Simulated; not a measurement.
BNH₅OCl: several calculations on one system

Part 1: Relaxation

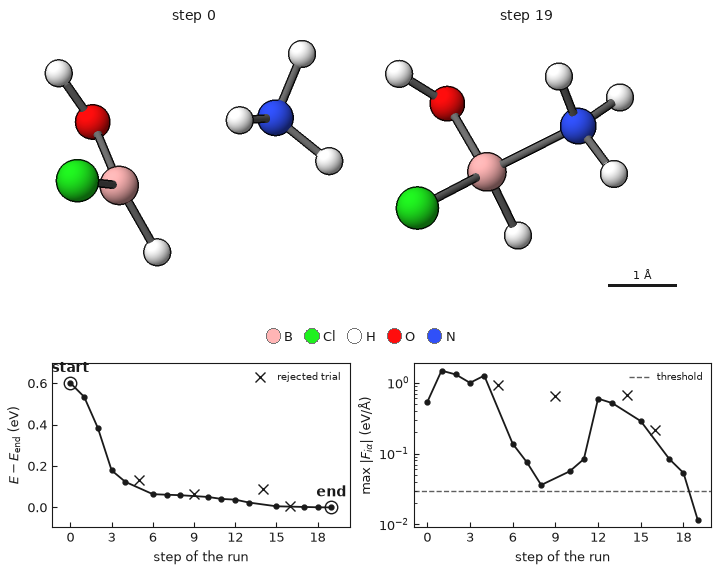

First and last geometry of a relaxation of BNH₅OCl, with the history of the run. The picture is a ball-and-stick view, seen at a tilt.

The run was meant to prepare an end point of a later path (reaction) calculation, from a guessed geometry; whether the relaxed structure still is that end point isn't judged here.

Computed with RKS PBE-D4/6-31G*.

Input file:
```yaml
crystal:
  periodic: [false, false, false]
  atoms:
    - { symbol: B, position_ang: [0.03419, -0.415066, -0.019603] }
    - { symbol: Cl, position_ang: [-0.100513, -0.80465, 1.77822] }
    - { symbol: H, position_ang: [1.115853, -0.175412, -0.469958] }
    - { symbol: O, position_ang: [-1.023337, -0.636075, -0.836737] }
    - { symbol: H, position_ang: [-1.826316, -0.881088, -0.333715] }
    - { symbol: "N", position_ang: [-0.269281, 2.183566, 0.795464] }
    - { symbol: H, position_ang: [-1.083897, 2.802968, 0.695043] }
    - { symbol: H, position_ang: [0.562754, 2.787964, 0.792943] }
    - { symbol: H, position_ang: [-0.324151, 1.761493, 1.746344] }
basis:
  gaussian: { orbitals: "6-31G*" }
hamiltonian:
  xc: pbe
  dispersion: d4
relax:
  f_tol: 0.03
  max_steps: 50
```

Launched with:
```bash
dft run input.yaml --threads 1 --pin off --max-ram 2048MiB --backend cpu --events-out ev --progress --plain --runs-dir out
```

**What do the curves and the structures tell?**

It converged. The atom that moves furthest after the best rigid fit is H7 (0.99 Å). By element the largest moves are H 0.99 Å, B 0.60 Å, O 0.53 Å, N 0.46 Å, Cl 0.42 Å. Among the contacts that change: B1–N6 2.740 → 1.698 Å, B1–O4 1.355 → 1.414 Å, B1–Cl2 1.844 → 1.894 Å, B1–H3 1.196 → 1.214 Å. New bonds form, among them: B1–N6 (2.74 → 1.70 Å). Bond angles that change, for instance: Cl2–B1–H3 118.4° → 112.5°, H3–B1–O4 120.8° → 115.5°, Cl2–B1–O4 119.8° → 115.0°. Over 15 accepted moves (19 points after the start) the energy falls by 0.601 eV. Largest force component: 0.53 eV/Å at the start, 0.012 eV/Å at the end. The line search rejected the trial steps at points 5, 9, 14, 16 of the run, counted from 0.

Limits of the set-up: the start holds two separate molecules, 2.6 Å apart at their closest, whose relative position is a soft coordinate.

Part 2: Relaxation

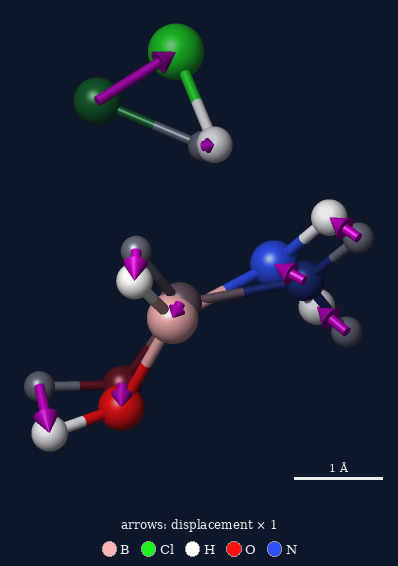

A relaxation of BNH5OCl. The starting structure is drawn faded, the final one solid; purple arrows show the displacements, at their true length. The two geometries are superimposed by the best rigid fit.

A ball-and-stick model, seen at a tilt.

The run was meant to prepare an end point of a later path (reaction) calculation, from a guessed geometry; whether the relaxed structure still is that end point isn't judged here.

Theory: RKS PBE-D4/6-31G*. Settings: no spin polarisation; force threshold 0.03 eV/Å; at most 50 steps.

Atoms of which element are displaced furthest, and by how much?

Chlorine: up to 1.12 Å, against 0.66 Å for hydrogen.

What happened in the run?

Over 9 geometry steps the energy falls by 0.263 eV. The largest force component goes from 1.9 to 0.02 eV/Å. The Cl atom moves most after the best rigid fit: 1.12 Å. Largest moves by element: Cl 1.12 Å, H 0.66 Å, N 0.42 Å, O 0.30 Å, B 0.20 Å. Among the contacts that change: B–N 1.489 → 1.439 Å, Cl–H 1.345 → 1.352 Å. Among the angles between lasting bonds that change: B–N–H 121.5° → 119.2°.

Limits of the set-up: the start holds two separate molecules, 2.2 Å apart at their closest, whose relative position is a soft coordinate.

Part 3: Path

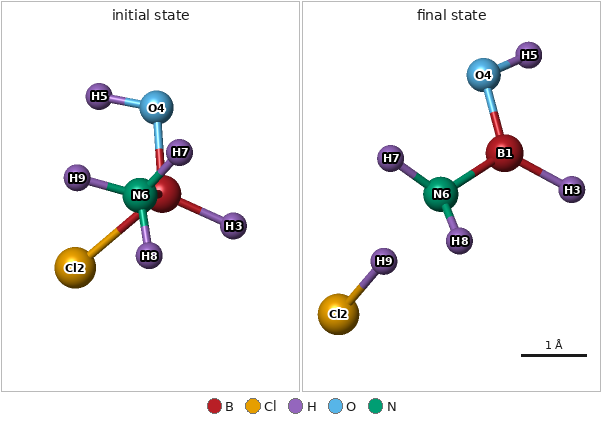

The two relaxed end points of a path for BNH₅OCl. Style: ball-and-stick. Shown from a free direction.

Theory: RKS PBE-D4/6-31G*.

Run with 7 movable images; climbing image; force threshold 0.05 eV/Å; iteration limit 60.

Start:
```xyz
9

B    -0.0327    0.1611    0.1213
Cl    0.3286   -0.8111    1.7063
H     0.9443    0.2666   -0.5916
O    -1.2314   -0.1965   -0.5381
H    -1.8063   -0.6984    0.0703
N    -0.2418    1.7253    0.7471
H    -0.5398    2.3594   -0.0067
H     0.6294    2.0852    1.1592
H    -0.9650    1.7320    1.4804
```

End:
```xyz
9

B    -0.2805    0.4658   -0.3814
Cl    0.1374    0.2902    3.3642
H     0.7155   -0.0774   -0.7942
O    -1.5489    0.0424   -0.6836
H    -1.5256   -0.7628   -1.2314
N    -0.1545    1.5806    0.5204
H    -0.9726    2.1684    0.6968
H     0.7154    2.1121    0.5362
H    -0.0008    0.8044    2.1211
```

**Predict the minimum-energy path and its barrier.**

The energy climbs by 0.76 eV to image 5 and then falls by 0.39 eV, so the end point sits at +0.37 eV. Breaking: B1–Cl2 (1.89 → 2.74 at the top → 3.77 Å), N6–H9 (1.03 → 1.19 at the top → 1.79 Å). Forming: Cl2–H9 (2.86 → 1.70 at the top → 1.35 Å). The band converged in 18 iterations. The largest component of the band force went from 6.8 to 0.036 eV/Å. The climbing image converged on the top of the path. Its vibrational analysis gives one imaginary mode (432i cm⁻¹), as a transition state must have.

Energies of the converged images:

```
image  path (Å)  E (eV)
    0      0.00   0.000
    1      0.69   0.002
    2      1.37  -0.001
    3      2.06   0.041
    4      2.74   0.275
    5      3.43   0.757
    6      3.95   0.481
    7      4.46   0.386
    8      4.98   0.370
```

The geometry at the top of the path:

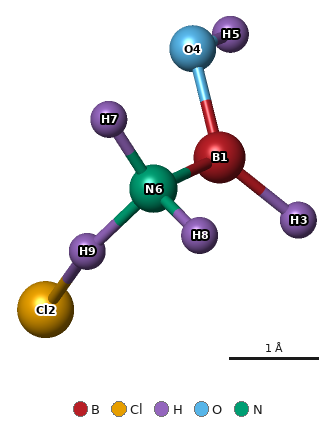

Cost: 3.9 min on 1 thread of Arm Neoverse V2, with other jobs on the host, peak memory 0.12 GiB.
